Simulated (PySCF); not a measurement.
# NMR shielding calculation, with input and output: C5H4F2OS

The run: NMR shielding calculation of C5H4F2OS. Method and program: GIAO B3LYP/pcSseg-1 NMR shielding, non-relativistic, IEF-PCM chloroform (PySCF 2.14.0).

The geometry comes from this level: GFN2-xTB. Figures and captions count atoms from 1; the log counts them from 0 in places.

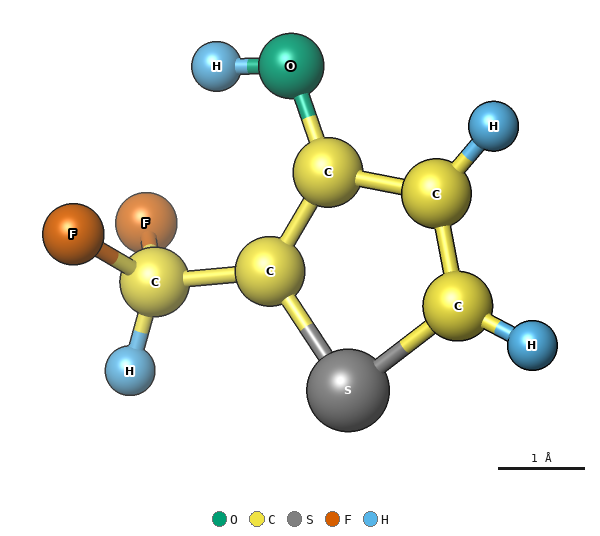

Figure 1. The structure (ball-and-stick view, seen at a tilt). Bond lengths as drawn: C–C 1.35 to 1.48 Å, C–F 1.37 Å, C–H 1.07 to 1.10 Å, C–O 1.34 Å, C–S 1.71 to 1.73 Å and H–O 0.97 Å.

### Results in brief

```tsv
quantity	value
outcome	converged
total energy	−865.987419 hartree
HOMO	−6.48 eV
LUMO	−0.96 eV
dipole moment	2.06 D
isotropic shielding, O	213.4 ppm
isotropic shielding, C	17.1 to 65.0 ppm
isotropic shielding, S	290.3 ppm
isotropic shielding, F	283.0 to 293.3 ppm
isotropic shielding, H	24.5 to 25.5 ppm
hardware	1 CPU thread, shared host
wall time	22 s
peak memory	0.85 GiB
```

### The input
```
{"job": {"xc": "B3LYP", "basis": "pcSseg-1", "solvent": "chloroform", "kind": "nmr", "pop": false}, "charge": 0, "multiplicity": 1}
O     -0.066946     1.935623     0.425985
C      0.389001     0.703285     0.149219
C      1.780849     0.426526     0.077965
C      2.037098    -0.871247    -0.213295
S      0.611076    -1.802587    -0.413713
C     -0.373862    -0.412548    -0.097494
C     -1.853700    -0.500177    -0.096761
F     -2.377748    -0.219088     1.133670
F     -2.411799     0.436104    -0.920828
H     -1.032618     1.957414     0.424141
H      2.527131     1.180613     0.241066
H      2.991173    -1.346069    -0.324498
H     -2.224045    -1.487363    -0.403186
```

The first line tells a small driver script what to run in PySCF; the rest is the geometry in Å.

Launched with:
```bash
OMP_NUM_THREADS=1 python <driver script> task.json out
```

### Output
```
coarse grid: 12792 points
cycle   1  E = -865.7611833971  dE =  1.695e+00  |g| = 9.139e-01  |ddm| = 3.721e+00
cycle   2  E = -865.5630469404  dE =  1.981e-01  |g| = 1.418e+00  |ddm| = 1.845e+00
cycle   3  E = -865.8950185700  dE = -3.320e-01  |g| = 1.560e-01  |ddm| = 1.293e+00
cycle   4  E = -865.8997197744  dE = -4.701e-03  |g| = 7.313e-02  |ddm| = 2.028e-01
cycle   5  E = -865.9009398201  dE = -1.220e-03  |g| = 1.424e-02  |ddm| = 6.923e-02
cycle   6  E = -865.9009781548  dE = -3.833e-05  |g| = 6.457e-03  |ddm| = 1.771e-02
cycle   7  E = -865.9009886778  dE = -1.052e-05  |g| = 1.498e-03  |ddm| = 6.744e-03
cycle   8  E = -865.9009891345  dE = -4.567e-07  |g| = 3.302e-04  |ddm| = 1.488e-03
final grid: 123696 points
cycle   9  E = -865.9874104085  dE = -4.326e-05  |g| = 6.797e-03  |ddm| = 3.467e-02
cycle  10  E = -865.9874001305  dE =  1.028e-05  |g| = 1.037e-02  |ddm| = 1.258e-02
cycle  11  E = -865.9874189529  dE = -1.882e-05  |g| = 7.007e-04  |ddm| = 7.823e-03
cycle  12  E = -865.9874190255  dE = -7.259e-08  |g| = 3.603e-04  |ddm| = 8.712e-04
cycle  13  E = -865.9874190521  dE = -2.656e-08  |g| = 1.235e-04  |ddm| = 4.036e-04
cycle  14  E = -865.9874190558  dE = -3.697e-09  |g| = 2.477e-05  |ddm| = 1.398e-04
cycle  15  E = -865.9874190559  dE = -1.062e-10  |g| = 1.126e-05  |ddm| = 2.643e-05
```

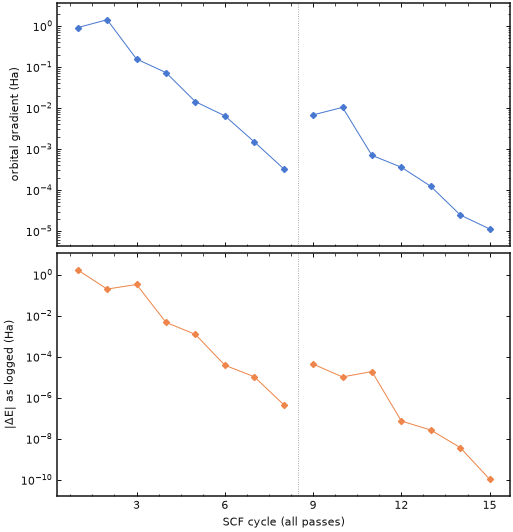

Figure 2. Convergence of the self-consistent field: orbital gradient and size of the energy change against the SCF cycle. The dotted line marks the change from a coarse to the final integration grid. The first 8 cycles use a coarse grid, the final grid takes over at cycle 9, and the field converges after 15 cycles in all.

```
converged SCF energy = -865.9874190559

GIAO shielding tensors (ppm)
atom      isotropic    diamagn.    paramagn.     s11        s22        s33       span
  0 O      213.366     389.745    -176.380    129.685    229.756    280.656    150.970
  1 C       17.148     247.927    -230.778    -47.912      9.787     89.570    137.482
  2 C       55.882     251.974    -196.092    -15.992     44.122    139.516    155.508
  3 C       44.017     260.084    -216.067    -50.942     34.553    148.440    199.382
  4 S      290.317    1057.369    -767.053    132.950    365.312    372.688    239.738
  5 C       64.972     270.279    -205.307      9.030     61.970    123.917    114.887
  6 C       60.363     233.979    -173.615     43.963     59.739     77.389     33.427
  7 F      283.014     475.163    -192.148    170.138    322.464    356.441    186.303
  8 F      293.303     475.461    -182.158    174.749    333.633    371.526    196.777
  9 H       25.527      32.449      -6.921     16.277     26.525     33.781     17.504
 10 H       24.847      29.999      -5.153     21.613     25.784     27.143      5.530
 11 H       24.513      30.022      -5.509     21.927     24.160     27.450      5.523
 12 H       24.892      26.787      -1.895     21.364     25.075     28.237      6.873
```

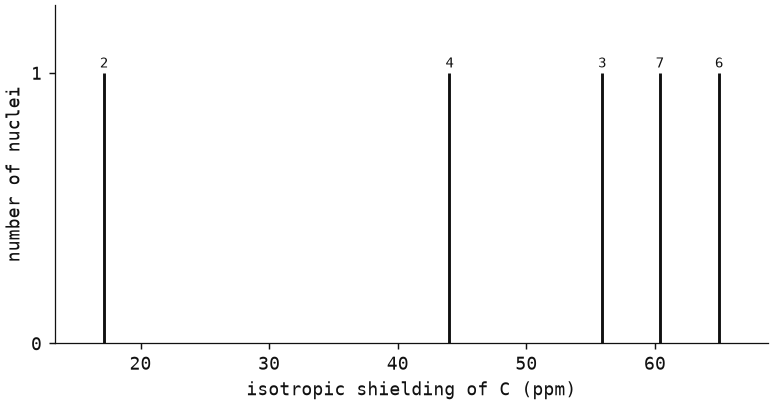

Figure 3. Isotropic shieldings of the carbon nuclei in this fixed geometry, labelled by atom number; shielding grows to the right, so chemical shift grows to the left. The least shielded is C2 (17.1 ppm), the most shielded C6 (65.0 ppm).

Hardware: one thread of Arm Neoverse V2. The machine was shared with other jobs.
